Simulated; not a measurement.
# The potential across six layers of blue phosphorene

Six layers of blue phosphorene between vacuum on both sides (PBE-D3(BJ), 18 × 18 k-points in the plane). The curve is the electrostatic potential energy of an electron, averaged over planes parallel to the surface; zero is the valence edge.

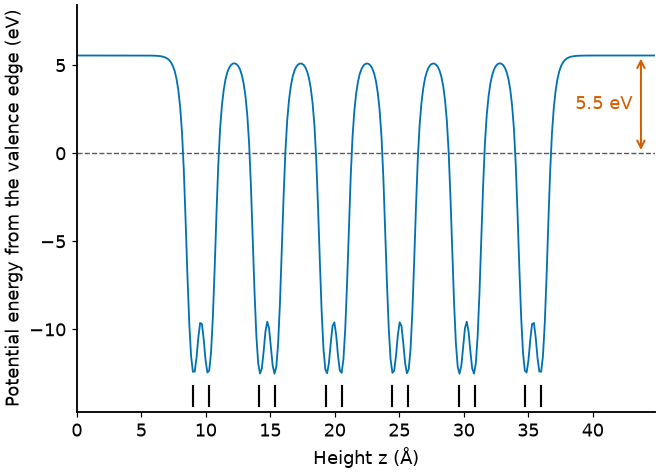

Away from the layers the potential is flat, and its height above the valence edge is the ionisation energy: 5.5 eV on both faces. The ticks at the foot mark the 12 atomic layers, 27.0 Å from the first to the last. Near the atoms the curve depends on how their cores are smoothed; only its flat parts count here. PBE puts the valence edge too high as a rule, so measured ionisation energies tend to be larger.

Values given without a source come from calculations.

Measured cost: 36 s on 4 threads of Arm Neoverse V1, shared host (SCF, bands and DOS, PBE-D3(BJ), P, 12 atoms, k-mesh 18×18×1, cutoff 420 eV).
